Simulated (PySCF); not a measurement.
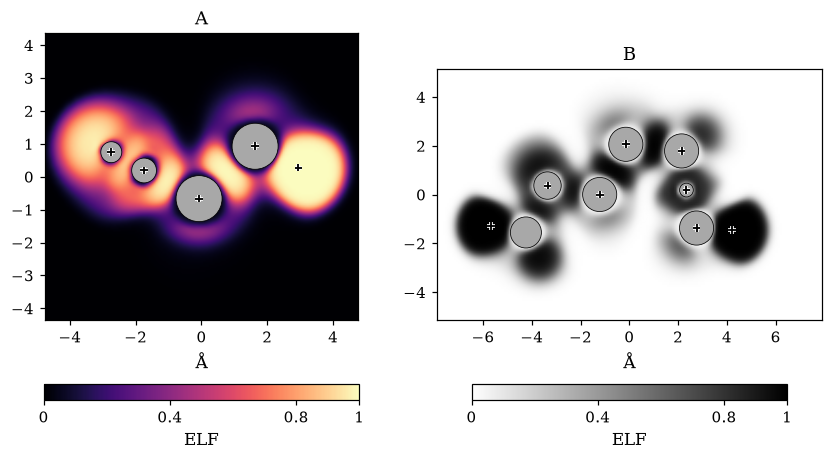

The ELF of 2 systems, each on a plane through atoms (crosses mark nuclei in the plane; grey discs cover the cores).

Computed with PySCF 2.14.0, PBE0/pcSseg-1, SCF density, gas phase, non-relativistic.

System 1: H$_{12}$OSSi$_{5}$ (SMILES [SiH3]O[SiH2][SiH2][SiH2]S[SiH3]), the plane of atoms Si4, Si5 and S6. Geometry: GFN2-xTB.

```json
{"atom": "Si", "x (Å)": "-2.8750", "y (Å)": "1.2463", "z (Å)": "0.7286"}
{"atom": "O", "x (Å)": "-2.5519", "y (Å)": "-0.1247", "z (Å)": "-0.0580"}
{"atom": "Si", "x (Å)": "-2.4387", "y (Å)": "-1.5918", "z (Å)": "-0.7564"}
{"atom": "Si", "x (Å)": "-0.1954", "y (Å)": "-1.7554", "z (Å)": "-1.2765"}
{"atom": "Si", "x (Å)": "0.9988", "y (Å)": "-0.0200", "z (Å)": "-0.3036"}
{"atom": "S", "x (Å)": "3.1027", "y (Å)": "-0.3494", "z (Å)": "-0.7211"}
{"atom": "Si", "x (Å)": "4.1291", "y (Å)": "1.1155", "z (Å)": "0.4481"}
{"atom": "H", "x (Å)": "-2.1421", "y (Å)": "1.1693", "z (Å)": "1.9908"}
{"atom": "H", "x (Å)": "-2.3815", "y (Å)": "2.3146", "z (Å)": "-0.1376"}
{"atom": "H", "x (Å)": "-4.3176", "y (Å)": "1.3318", "z (Å)": "0.9396"}
{"atom": "H", "x (Å)": "-3.3921", "y (Å)": "-1.5642", "z (Å)": "-1.8705"}
{"atom": "H", "x (Å)": "-2.9726", "y (Å)": "-2.5416", "z (Å)": "0.2263"}
{"atom": "H", "x (Å)": "0.3335", "y (Å)": "-3.0636", "z (Å)": "-0.8500"}
{"atom": "H", "x (Å)": "0.0070", "y (Å)": "-1.7699", "z (Å)": "-2.7370"}
{"atom": "H", "x (Å)": "0.7321", "y (Å)": "1.3331", "z (Å)": "-0.8005"}
{"atom": "H", "x (Å)": "0.9213", "y (Å)": "0.0799", "z (Å)": "1.1572"}
{"atom": "H", "x (Å)": "3.9087", "y (Å)": "0.8206", "z (Å)": "1.8590"}
{"atom": "H", "x (Å)": "3.6088", "y (Å)": "2.4363", "z (Å)": "0.1165"}
{"atom": "H", "x (Å)": "5.5152", "y (Å)": "0.9427", "z (Å)": "0.0528"}
```

System 2: C$_{3}$H$_{9}$NSSi$_{2}$, the plane of atoms Si3, Si5 and H14. Geometry: GFN2-xTB.

```xyz
16

C     2.5116   -0.6415   -0.1111
S     1.0215   -1.5000   -0.7016
Si   -0.5224   -0.1826    0.0863
C    -2.1300   -1.1920    0.0253
Si   -0.5273    1.9328   -0.8926
C    -0.0695   -0.0420    1.9034
N     0.2761    0.0773    2.9902
H     2.5103   -0.6145    0.9745
H     2.5467    0.3650   -0.5173
H     3.3602   -1.2156   -0.4684
H    -2.0332   -2.1365    0.5544
H    -2.4012   -1.4174   -1.0020
H    -2.9487   -0.6376    0.4741
H    -0.8293    1.8419   -2.3228
H    -1.5415    2.7684   -0.2505
H     0.7690    2.6033   -0.7530
```

**Match each panel to its system.**

Panel A is system 2, C$_{3}$H$_{9}$NSSi$_{2}$: the plane holds Si, C, N and H. C–N (1.15 Å): the ELF peaks at about 0.85 between the atoms: a multiple bond. Panel B is system 1, H$_{12}$OSSi$_{5}$: the plane holds Si, O, S and H. Si–O (1.61 Å): the ELF peaks at about 0.85 between the atoms, as expected for a short, strongly polar bond.

Of two timed runs behind this (PBE0/pcSseg-1 NMR shielding; inputs of 16 to 19 atoms), the shorter took 70 s of wall time and the longer 1.8 min, on one thread of Arm Neoverse N1. The hosts were shared with other jobs, which can slow a run.
